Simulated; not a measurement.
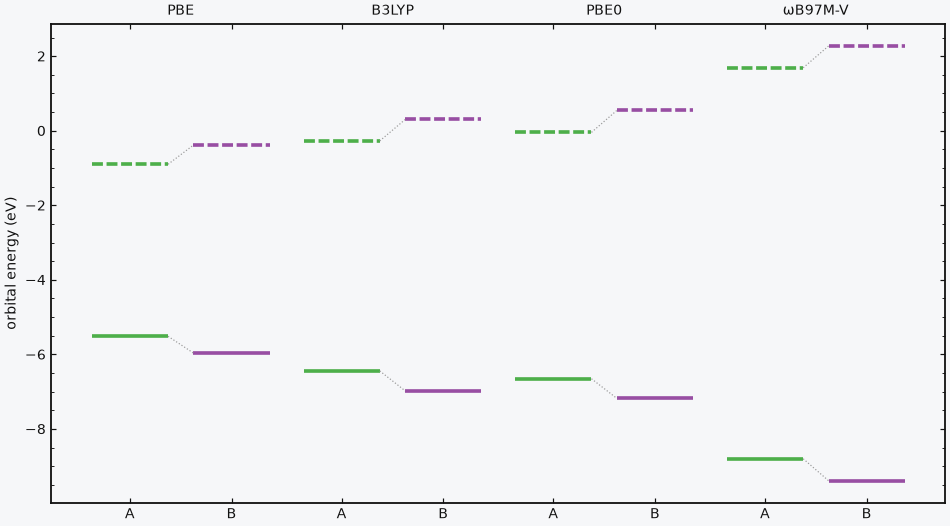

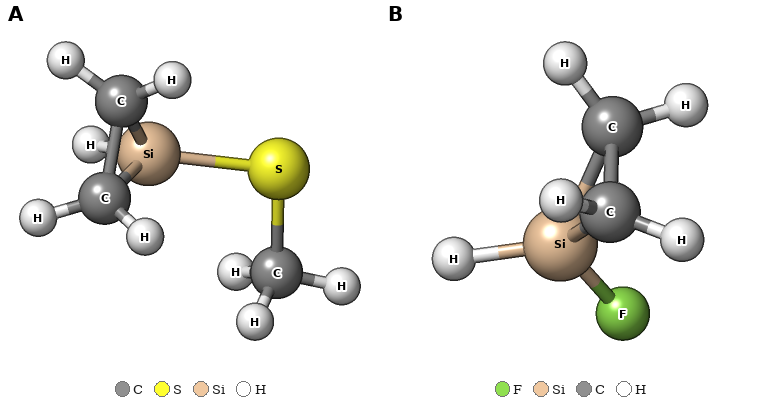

One change: A, C₃H₈SSi (SMILES CS[SiH]1CC1), becomes B, C₂H₅FSi (SMILES F[SiH]1CC1). CH₃S (bound through S) on Si is replaced by F. HOMO (solid) and LUMO (dashed) computed in def2-TZVPP at PBE0-D4/def2-TZVP geometries, both minima by their frequencies, gas phase. Empty levels above zero depend strongly on the basis.

### What does the change do to HOMO and LUMO?

PBE: the HOMO falls by 0.45 eV, the LUMO rises by 0.52 eV, and the separation goes from 4.62 to 5.58 eV. B3LYP: the HOMO falls by 0.53 eV, the LUMO rises by 0.57 eV, and the separation goes from 6.17 to 7.28 eV. PBE0: the HOMO falls by 0.53 eV, the LUMO rises by 0.59 eV, and the separation goes from 6.61 to 7.73 eV. ωB97M-V: the HOMO falls by 0.59 eV, the LUMO rises by 0.59 eV, and the separation goes from 10.49 to 11.67 eV.

### Do the functionals agree on the effect?

They agree on the direction for both levels; the HOMO shift lies between −0.59 and −0.45 eV and the LUMO shift between 0.52 and 0.59 eV, while the separations themselves differ by up to 6.1 eV between functionals.

Caveats: one conformer of each flexible molecule.
